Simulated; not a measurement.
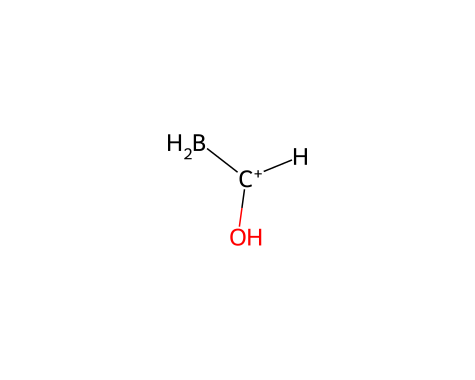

Figure made from data computed with an electronic-structure code.

2D structure. State: charge +1, singlet.

Question: Write the SMILES.

Answer: B[CH+]O

Question: Give the formula, hydrogens included.

Answer: CH4BO, charge +1.

Question: An optimisation with PBE0-D4/def2-TZVP gave a structure of which point group?

Answer: Cs.

The PBE0-D4/def2-TZVP relaxation behind this (7 atoms in its input) took 24 s of wall time on 2 threads of Intel Xeon Platinum 8259CL. The host was shared, so the time is rough. The program was a development build.
